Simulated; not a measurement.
# 4 CH3CH2OH in a periodic box: molecular dynamics, part 2 of 3

The plan is to see how the packed molecules move, order and perhaps react. The start is relaxed first. Runs: 300 steps of 0.5 fs under a Langevin thermostat at 400 K; 400 steps of 0.5 fs at constant energy, with velocities drawn for 400 K. The molecules were packed at random to 0.717 g/cm³.

DFT PBEsol, plane waves, PAW, scalar-relativistic, no spin polarisation. The steps go on from the part before.

### Step 6. Frames and traces

One step in 22; energies are changes from step 0; msd is the mean square displacement from the start, the centre of mass held:

| time (fs) | T (K) | potential energy change (meV/atom) | msd H (Å²) | msd C (Å²) | msd O (Å²) |
| --- | --- | --- | --- | --- | --- |
| 0.0 | 389 | 0.0 | 0.000 | 0.000 | 0.000 |
| 11.0 | 273 | 20.4 | 0.031 | 0.005 | 0.006 |
| 22.0 | 240 | 24.0 | 0.070 | 0.015 | 0.014 |
| 33.0 | 321 | 36.7 | 0.112 | 0.031 | 0.020 |
| 44.0 | 333 | 39.8 | 0.181 | 0.047 | 0.027 |
| 55.0 | 331 | 33.1 | 0.217 | 0.070 | 0.035 |
| 66.0 | 319 | 38.6 | 0.278 | 0.084 | 0.044 |
| 77.0 | 316 | 38.0 | 0.348 | 0.091 | 0.062 |
| 88.0 | 415 | 34.8 | 0.331 | 0.101 | 0.094 |
| 99.0 | 373 | 46.5 | 0.374 | 0.107 | 0.105 |
| 110.0 | 427 | 43.7 | 0.393 | 0.118 | 0.112 |
| 121.0 | 362 | 49.1 | 0.477 | 0.134 | 0.095 |
| 132.0 | 383 | 48.7 | 0.462 | 0.165 | 0.087 |
| 143.0 | 427 | 49.6 | 0.544 | 0.158 | 0.091 |
| 150.0 | 423 | 56.8 | 0.527 | 0.161 | 0.089 |

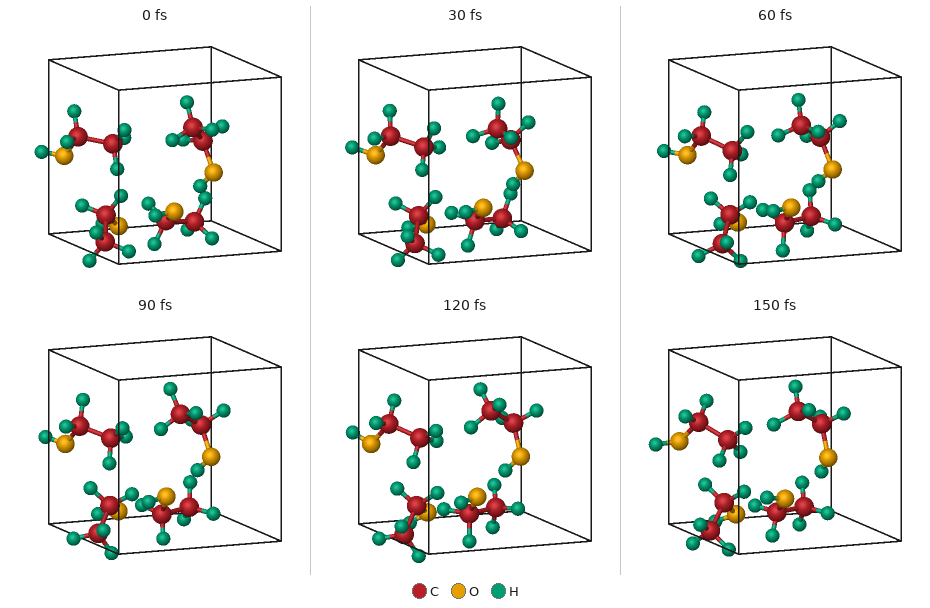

Six frames of the run, seen slightly off an axis. Each atom of the cell is drawn once. Atoms are followed across the cell's faces. Sticks are the contacts of the first frame, kept unless stretched by 40 %.

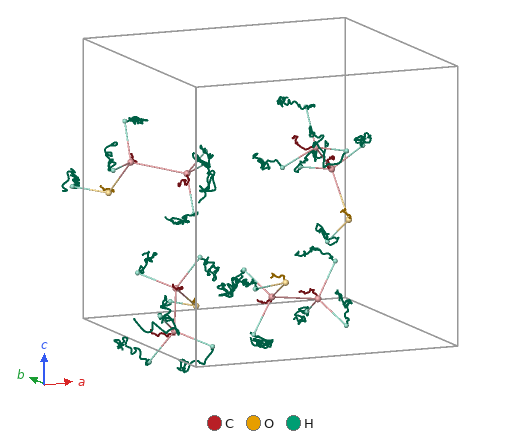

The track of every atom over the whole run, drawn from its starting place (pale balls).

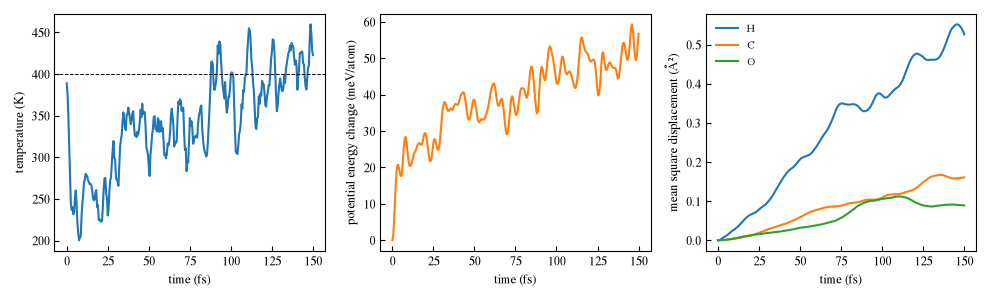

Traces against time; each panel has its own scale. The dashed line is the set temperature.

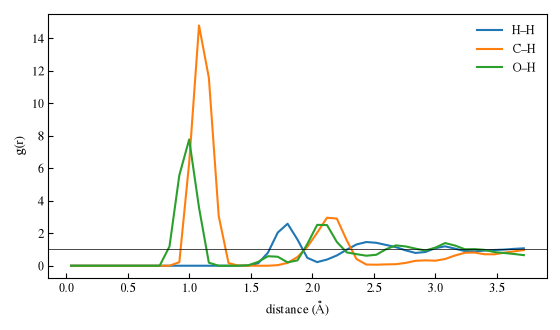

Pair distribution functions over the second half of the run, in bins of 0.08 Å, lightly smoothed, out to 3.8 Å.

First peaks of g(r) (not always the tallest), and, where a minimum follows, the mean number of second-named atoms round a first-named one up to the next minimum:

| pair | peak (Å) | height | minimum (Å) | neighbours |
| --- | --- | --- | --- | --- |
| H–H | 1.80 | 2.6 | 2.04 | 1.4 |
| C–H | 1.08 | 14.8 | 1.48 | 2.5 |
| O–H | 1.00 | 7.8 | 1.24 | 1.0 |

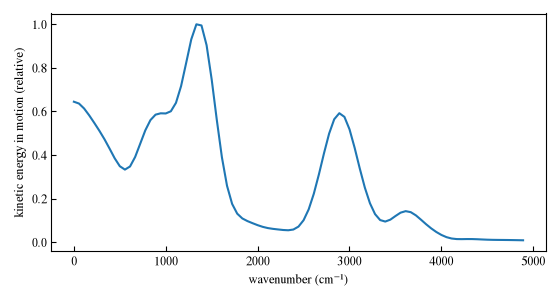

Power spectrum of the mass-weighted velocities; a run of 150 fs resolves no finer than about 440 cm⁻¹.

Maxima of the velocity power spectrum (cm⁻¹, relative height; resolution about 440 cm⁻¹): 950 (59), 1330 (100), 2890 (59).

### Step 7. Frames from the trajectory

Extended XYZ, with forces in eV/Å:

```xyz
36
Lattice="7.529 0.000 0.000 0.000 7.529 0.000 0.000 0.000 7.529" Properties=species:S:1:pos:R:3:forces:R:3 pbc="T T T" time_fs=50.0 T=288 dE=1.3889
C     0.684    3.278    0.061   -0.871    2.146    0.217
C     1.304    4.239    1.108   -0.736   -0.348   -1.284
O     2.129    5.252    0.500    0.440   -1.594    0.739
H     1.531    5.942    0.272   -0.780    1.442   -0.533
H     0.516    4.669    1.779    0.253   -0.073   -0.480
H     1.885    3.594    1.708    1.426   -0.470    1.132
H     0.271    2.467    0.647   -0.231   -0.641   -0.014
H    -0.182    3.884   -0.351    0.605   -0.906   -0.287
H     1.388    2.933   -0.726   -0.213    0.198    0.384
C     2.588    6.809    3.367    0.508   -1.557    0.667
C     1.486    7.710    3.868   -0.352   -1.169    0.975
O     1.305    8.735    2.944   -2.297    1.203   -0.645
H     0.378    9.128    3.094    1.641   -0.498   -0.322
H     0.537    7.083    4.070    0.874    0.758   -0.300
H     1.781    8.177    4.830   -0.005   -0.233    0.237
H     3.044    6.158    4.214   -0.832    0.803   -1.000
H     2.250    6.100    2.545    0.374    0.863    0.767
H     3.435    7.410    3.007   -0.014    0.095   -0.213
C     4.381    3.352    4.821   -0.085   -1.323   -0.628
C     5.462    4.133    4.143   -0.457   -0.170   -1.753
O     5.831    3.583    2.843   -0.503    0.142    0.236
H     5.407    4.124    2.146    0.070    0.130   -0.050
H     5.214    5.202    4.019    0.013   -0.025    0.141
H     6.385    4.030    4.634    1.465    0.154    1.480
H     4.367    3.422    5.899   -0.087    0.683    0.714
H     3.391    3.558    4.392   -0.135    0.019    0.107
H     4.576    2.256    4.687   -0.062    0.442   -0.286
C     6.389    7.165    7.686   -1.220   -0.073   -0.002
C     4.925    6.633    7.592   -1.701    2.864    0.123
O     4.777    5.556    8.487    1.124    0.309    0.039
H     3.852    5.294    8.451   -1.199   -0.118   -0.179
H     4.229    7.608    7.860    1.212   -1.732    0.303
H     4.349    6.441    6.612    1.692   -0.323    0.444
H     6.571    8.073    7.049    0.002   -0.976    0.080
H     6.589    7.508    8.731   -0.317   -0.251   -0.375
H     7.036    6.290    7.521    0.399    0.228   -0.436
36
Lattice="7.529 0.000 0.000 0.000 7.529 0.000 0.000 0.000 7.529" Properties=species:S:1:pos:R:3:forces:R:3 pbc="T T T" time_fs=100.0 T=400 dE=1.5701
C     0.393    3.480    0.081    0.743    0.560   -0.930
C     1.220    4.140    1.118    1.844   -0.987    0.784
O     2.135    5.172    0.598   -0.976   -0.545   -0.185
H     1.628    5.928    0.230   -0.026   -0.381    0.233
H     0.733    4.532    2.008   -0.490    0.171    0.211
H     1.866    3.267    1.446    0.009    1.168    0.189
H     0.118    2.445    0.289   -0.321    0.022    0.382
H    -0.402    4.107   -0.272   -1.097    0.238   -0.201
H     1.116    3.438   -0.738    0.038   -0.323   -0.612
C     2.527    6.846    3.443   -0.224   -0.533    1.369
C     1.423    7.780    3.919    2.421    0.463    1.137
O     1.169    8.772    2.996    1.869   -0.483   -1.892
H     0.459    9.287    3.284   -2.172    1.570    0.734
H     0.538    7.229    4.117   -1.306   -0.874    0.496
H     1.827    8.257    4.906   -0.704   -0.676   -0.912
H     2.584    6.053    4.230   -0.255   -0.123   -0.510
H     2.443    6.389    2.448   -0.280    0.137    0.104
H     3.515    7.268    3.567    0.514    0.715   -0.409
C     4.292    3.486    5.001    1.124    0.779    1.607
C     5.577    4.033    4.324   -1.257   -1.071   -0.150
O     5.676    3.435    3.032    0.289   -0.343   -0.916
H     5.298    4.036    2.324    0.472   -0.429    1.028
H     5.533    5.067    4.069    0.115    1.525    0.748
H     6.442    3.736    4.973   -0.185    0.419   -0.632
H     4.022    3.920    6.037    0.308   -0.040   -1.421
H     3.460    3.467    4.318   -0.653    0.204   -0.370
H     4.556    2.468    5.249   -0.121   -0.916   -0.001
C     6.276    7.383    7.582   -0.496   -1.068   -1.207
C     4.874    6.857    7.510   -1.639    1.687    1.117
O     4.632    5.857    8.484   -0.193    0.236    0.301
H     3.668    5.567    8.409    0.636    0.139   -0.044
H     4.188    7.854    7.574    0.856   -1.627    0.670
H     4.488    6.488    6.585    0.416   -0.543   -1.543
H     6.334    8.165    6.835    0.372    0.440   -0.411
H     6.449    7.802    8.539    0.296    0.537    1.279
H     7.027    6.606    7.372    0.073   -0.046   -0.044
36
Lattice="7.529 0.000 0.000 0.000 7.529 0.000 0.000 0.000 7.529" Properties=species:S:1:pos:R:3:forces:R:3 pbc="T T T" time_fs=150.0 T=423 dE=2.0431
C     0.215    3.727    0.164    0.023   -1.218   -1.493
C     1.105    4.316    1.207    0.219    0.027    0.179
O     2.026    5.174    0.487   -1.725    1.384   -0.214
H     1.359    5.865    0.107    1.856   -1.207    0.600
H     0.503    4.962    1.918    0.468   -0.691   -0.236
H     1.685    3.519    1.774   -0.482    0.891   -0.471
H    -0.541    3.061    0.593   -0.347    0.121    0.099
H    -0.262    4.509   -0.487    0.039   -0.354    0.604
H     0.780    3.061   -0.582   -0.304    0.786    0.936
C     2.401    6.930    3.374    0.151   -0.419   -2.122
C     1.441    7.846    4.049   -0.613   -0.794    1.085
O     0.931    8.727    3.107   -2.785    1.658   -1.432
H    -0.115    8.835    3.028    3.052   -0.514    0.791
H     0.566    7.240    4.469    1.074    0.471    0.125
H     2.031    8.360    4.841   -0.681    0.301    0.210
H     2.891    6.177    3.984    0.080   -0.189    0.493
H     1.793    6.422    2.608    0.131   -0.450    0.044
H     3.183    7.403    2.710   -0.433    0.213    0.937
C     4.145    3.405    5.086   -1.408    1.281   -1.048
C     5.410    3.838    4.378    1.447    0.208   -1.482
O     5.539    3.422    2.976   -0.102   -1.169    1.158
H     5.501    4.072    2.267   -0.339    1.071    0.221
H     5.810    4.929    4.467   -1.126   -1.346    0.125
H     6.154    3.189    4.878    0.481    0.412   -0.026
H     4.225    3.892    6.063   -0.453    0.272    0.331
H     3.143    3.713    4.537    1.710   -0.585    1.065
H     4.175    2.332    5.323   -0.205   -0.106   -0.447
C     6.162    7.474    7.631   -1.278    0.356   -1.680
C     4.680    6.954    7.593    2.302   -0.181    1.381
O     4.563    5.805    8.386    0.442   -0.299    1.404
H     3.619    5.556    8.549   -0.033    0.307   -0.518
H     4.016    7.769    7.792   -0.745    0.996    1.134
H     4.351    6.669    6.660   -0.229   -0.650   -3.166
H     6.258    8.196    6.734    0.062   -0.754    1.173
H     6.325    8.056    8.558    0.264   -0.387   -0.187
H     6.895    6.639    7.443   -0.515    0.558    0.429
```

Reading of run 1. Against a set 400 K the second half averages 383 K with a spread of 39 K (in equilibrium 36 atoms would scatter by about 54 K, over a far longer run). Over the second half H atoms stand 0.7 Å (root mean square) from where they began, and the farthest move is 1.4 Å.

### Step 8. Run 2

400 steps of 0.5 fs at constant energy, with velocities drawn for 400 K, starting from the last frame of an earlier run, with new velocities.

Contents of input.yaml:

```yaml
accuracy: low
crystal:
  lattice:
    - [7.529072, 0.0, 0.0]
    - [0.0, 7.529072, 0.0]
    - [0.0, 0.0, 7.529072]
  atoms:
    - { symbol: C, position: [0.02859361, 0.49506942, 0.02176897] }
    - { symbol: C, position: [0.14674047, 0.5732438, 0.16025645] }
    - { symbol: O, position: [0.26902017, 0.68716044, 0.06463791] }
    - { symbol: H, position: [0.18050777, 0.77893755, 0.01420162] }
    - { symbol: H, position: [0.06676588, 0.65907777, 0.25476088] }
    - { symbol: H, position: [0.22382361, 0.46734688, 0.23563437] }
    - { symbol: H, position: [-0.0718905, 0.40661482, 0.07881876] }
    - { symbol: H, position: [-0.03479138, 0.59890698, -0.06470786] }
    - { symbol: H, position: [0.10358267, 0.40655924, -0.07729729] }
    - { symbol: C, position: [0.31891478, 0.9204647, 0.44812794] }
    - { symbol: C, position: [0.19140988, 1.04202157, 0.5377258] }
    - { symbol: O, position: [0.12368109, 1.1591165, 0.41268952] }
    - { symbol: H, position: [-0.01524923, 1.1734397, 0.40217975] }
    - { symbol: H, position: [0.07515995, 0.96154189, 0.59361235] }
    - { symbol: H, position: [0.26974688, 1.1103595, 0.64300688] }
    - { symbol: H, position: [0.38403051, 0.82046062, 0.52912455] }
    - { symbol: H, position: [0.23812431, 0.85299165, 0.34643377] }
    - { symbol: H, position: [0.42281759, 0.983243, 0.35986965] }
    - { symbol: C, position: [0.55050878, 0.45220957, 0.67555772] }
    - { symbol: C, position: [0.71853527, 0.50973761, 0.58149254] }
    - { symbol: O, position: [0.73567475, 0.45454925, 0.39525963] }
    - { symbol: H, position: [0.73065843, 0.54087827, 0.30107624] }
    - { symbol: H, position: [0.77166277, 0.65467526, 0.59323842] }
    - { symbol: H, position: [0.81732937, 0.42354604, 0.64784144] }
    - { symbol: H, position: [0.56110711, 0.51696986, 0.80527592] }
    - { symbol: H, position: [0.41742552, 0.49319074, 0.60264973] }
    - { symbol: H, position: [0.55451594, 0.30967531, 0.70697071] }
    - { symbol: C, position: [0.81843421, 0.99275425, 1.01349846] }
    - { symbol: C, position: [0.62159357, 0.92365297, 1.00846134] }
    - { symbol: O, position: [0.60608107, 0.77101584, 1.1137535] }
    - { symbol: H, position: [0.48070036, 0.7379716, 1.13542065] }
    - { symbol: H, position: [0.53341956, 1.03191704, 1.03497952] }
    - { symbol: H, position: [0.57789069, 0.88570768, 0.88457195] }
    - { symbol: H, position: [0.83118084, 1.08855049, 0.89433141] }
    - { symbol: H, position: [0.84010515, 1.06992074, 1.13662579] }
    - { symbol: H, position: [0.91575007, 0.88177953, 0.98859494] }
basis:
  ecutwfc: 420.0
kpoints:
  mp_grid: { grid: [1, 1, 1] }
hamiltonian:
  xc: pbesol
scf:
  occupations: { method: fermi_dirac, width: 0.05 }
  lower_state_search: "off"
md:
  timestep: 0.5
  n_steps: 400
  ensemble: nve
  temperature: 400.0
  initial_velocities: maxwell_boltzmann
  seed: 173101
```

On the command line:

```bash
$ dft run input.yaml --threads 1 --pin off --max-ram 3072MiB --backend cpu --events-out ev --progress --plain --runs-dir out
```

What it wrote (excerpt; [...] marks lines left out):

```text
Warning: md: disabling space-group detection — thermal motion breaks the input geometry's symmetry, so no spatial operation reduces the k-mesh or symmetrises the density; time reversal is kept, so that k and −k are solved as one point where they differ and the mesh holds both, and exact [...]
Warning: RAYON_NUM_THREADS=1 ignored (pool sized by the plan → 1); use --threads N
[...]
Pseudopotentials: kind: paw
Pseudopotential: C, paw, valence charge 4, recommended cutoff 420 eV (normal), C.paw
Pseudopotential: O, paw, valence charge 6, recommended cutoff 420 eV (normal), O.paw
[...]
md step     4: t =     2.00 fs  T =   521.3 K  F+E_penalty+E_count = -4594.15892424 eV  E_kin = 2.358582 eV  conserved = -4591.80034180 eV  (8 SCF iters)
[...]
md step     6: t =     3.00 fs  T =   471.1 K  F+E_penalty+E_count = -4593.92649542 eV  E_kin = 2.131439 eV  conserved = -4591.79505658 eV  (4 SCF iters)
md step     7: t =     3.50 fs  T =   430.7 K  F+E_penalty+E_count = -4593.73776096 eV  E_kin = 1.948325 eV  conserved = -4591.78943614 eV  (4 SCF iters)
md step     8: t =     4.00 fs  T =   403.4 K  F+E_penalty+E_count = -4593.61082016 eV  E_kin = 1.825139 eV  conserved = -4591.78568142 eV  (4 SCF iters)
```

### Step 9. The output, continued: dynamics from the last frame of the run before

The log, continued (excerpt; [...] marks lines left out):

```text
md step     9: t =     4.50 fs  T =   401.4 K  F+E_penalty+E_count = -4593.60275130 eV  E_kin = 1.816146 eV  conserved = -4591.78660548 eV  (4 SCF iters)
[...]
md step    24: t =    12.00 fs  T =   433.9 K  F+E_penalty+E_count = -4593.75762955 eV  E_kin = 1.962857 eV  conserved = -4591.79477234 eV  (4 SCF iters)
[...]
  atom   4  H     -1.04642055     1.33385670     1.80969375
  atom   5  H      0.43270506    -0.44664070    -0.41496209
  atom   6  H     -0.47079208     0.18775848     0.23826600
  atom   7  H     -0.85162832    -0.40982659     1.29656540
  atom   8  H      0.83017396    -0.14339319     0.07975303
[...]
--- MD trajectory: 400 steps, t = 0.0 → 200.0 fs ---
  final state: T = 396.1 K   F+E_penalty+E_count = -4593.58259564 eV   E_kin = 1.791789 eV
  conserved energy: peak-to-peak 1.466e-2 eV (4.072e-4 eV/atom) over 200.0 fs
```

It took 14 min on 1 thread of Arm Neoverse V1, shared host; peak memory 0.44 GiB.

### Step 10. What the atoms did

One step in 21; energies are changes from step 0; msd is the mean square displacement from the start, the centre of mass held:

| time (fs) | T (K) | potential energy change (meV/atom) | total energy change (meV/atom) | msd H (Å²) | msd C (Å²) | msd O (Å²) |
| --- | --- | --- | --- | --- | --- | --- |
| 0.0 | 400 | 0.0 | 0.00 | 0.000 | 0.000 | 0.000 |
| 10.5 | 381 | 2.3 | -0.08 | 0.063 | 0.004 | 0.007 |
| 21.0 | 446 | -5.9 | -0.15 | 0.117 | 0.011 | 0.021 |
| 31.5 | 372 | 3.6 | 0.05 | 0.193 | 0.024 | 0.041 |
| 42.0 | 387 | 1.5 | -0.08 | 0.266 | 0.048 | 0.068 |
| 52.5 | 512 | -14.2 | -0.18 | 0.320 | 0.077 | 0.104 |
| 63.0 | 478 | -10.0 | -0.13 | 0.396 | 0.105 | 0.169 |
| 73.5 | 510 | -14.0 | -0.14 | 0.499 | 0.140 | 0.229 |
| 84.0 | 440 | -5.1 | -0.10 | 0.621 | 0.202 | 0.281 |
| 94.5 | 341 | 7.4 | 0.01 | 0.784 | 0.246 | 0.353 |
| 105.0 | 449 | -6.3 | -0.12 | 0.914 | 0.301 | 0.414 |
| 115.5 | 527 | -16.1 | -0.15 | 1.071 | 0.380 | 0.413 |
| 126.0 | 446 | -6.0 | -0.17 | 1.301 | 0.426 | 0.438 |
| 136.5 | 477 | -9.8 | -0.16 | 1.408 | 0.478 | 0.487 |
| 147.0 | 471 | -9.0 | -0.08 | 1.581 | 0.525 | 0.500 |
| 157.5 | 372 | 3.5 | 0.01 | 1.744 | 0.583 | 0.523 |
| 168.0 | 399 | 0.1 | 0.02 | 1.912 | 0.639 | 0.551 |
| 178.5 | 472 | -9.2 | -0.20 | 2.139 | 0.687 | 0.555 |
| 189.0 | 488 | -11.2 | -0.14 | 2.276 | 0.771 | 0.536 |
| 199.5 | 421 | -2.7 | -0.12 | 2.464 | 0.831 | 0.554 |
| 200.0 | 396 | 0.4 | -0.05 | 2.471 | 0.834 | 0.555 |

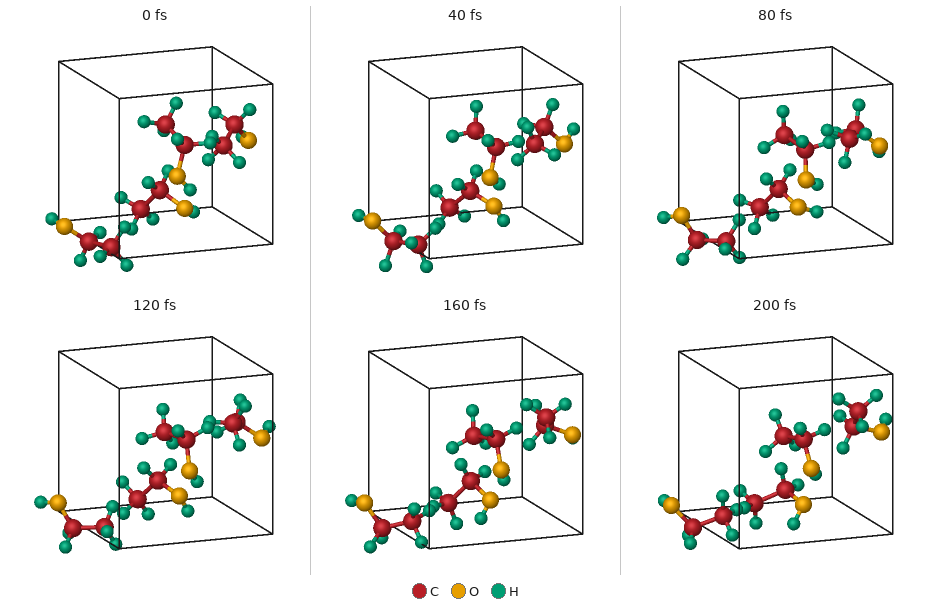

Six frames of the run, seen slightly off an axis. Each atom of the cell is drawn once. Atoms are followed across the cell's faces. Sticks are the contacts of the first frame, kept unless stretched by 40 %.

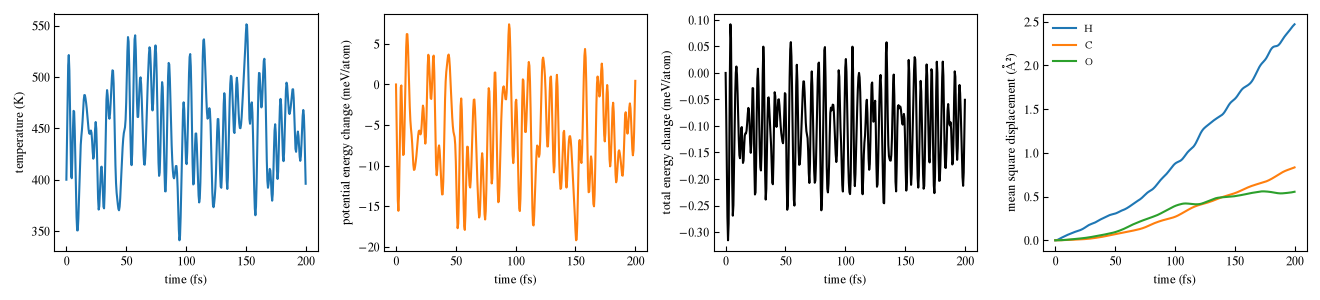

Time series of the run, each on its own scale.

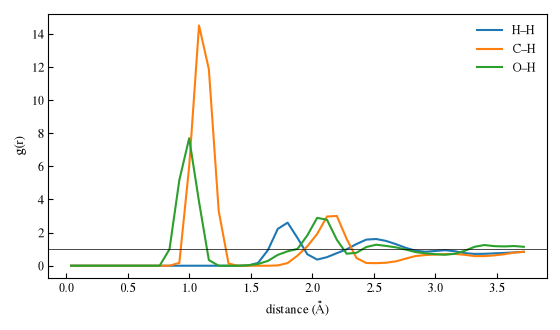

Pair distribution functions over the second half of the run, in bins of 0.08 Å, lightly smoothed, out to 3.8 Å.

First peaks of g(r) (not always the tallest), and, where a minimum follows, the mean number of second-named atoms round a first-named one up to the next minimum:

| pair | peak (Å) | height | minimum (Å) | neighbours |
| --- | --- | --- | --- | --- |
| H–H | 1.80 | 2.6 | 2.04 | 1.5 |
| C–H | 1.08 | 14.5 | 1.40 | 2.5 |
| O–H | 1.00 | 7.7 | 1.24 | 1.0 |

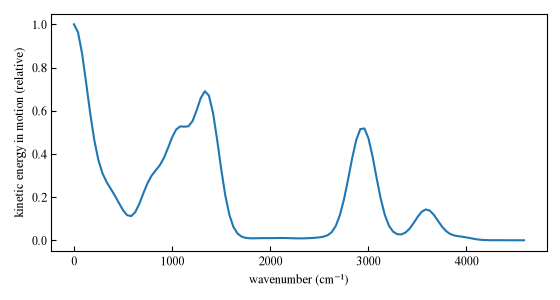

Power spectrum of the mass-weighted velocities; a run of 200 fs resolves no finer than about 330 cm⁻¹.

Maxima of the velocity power spectrum (cm⁻¹, relative height; resolution about 330 cm⁻¹): 1080 (53), 1330 (69), 2960 (52), 3590 (14).

[end of part 2 of 3]
